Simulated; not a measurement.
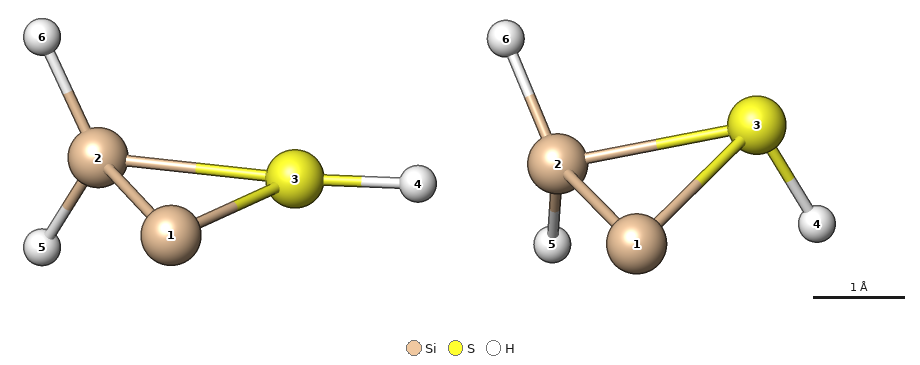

Two geometries of Si2H3S (charge +1), drawn at one scale. One is the start of a relaxation, the other its converged end. Style: ball-and-stick. Shown at a tilt.

Computed with RKS PBE-D4/def2-SVP. Set-up: force threshold 0.03 eV/Å; at most 250 steps.

**Which geometry has the lower energy?**

The right one is the relaxed one. After 15 accepted moves (17 points after the start) the energy has fallen by 1.109 eV. The largest force component goes from 3.3 to 0.015 eV/Å. The line search rejected the trial steps at points 14, 16 of the run, counted from 0. The forces were under the threshold at step 6 (counted from 0), but the run went on from there. The largest move after the best rigid fit is that of H4, 0.92 Å. By element the largest moves are H 0.92 Å, S 0.62 Å, Si 0.35 Å. Among the contacts that change: Si1–S3 2.032 → 2.399 Å, Si1–Si2 2.224 → 2.390 Å, Si2–S3 2.239 → 2.293 Å, Si2–H5 1.472 → 1.498 Å. Bond angles that change, for instance: Si2–S3–H4 170.8° → 103.1°, Si1–S3–H4 126.7° → 94.1°, S3–Si2–H6 118.5° → 102.2°.

The run behind this (6 atoms in its input) took 15 s on 2 threads of Arm Neoverse V2. Command: `dft run in.yaml --threads 2 --pin off --events-out ev --progress --plain --max-ram 4352MiB`. The host was shared, and the program was a development build.
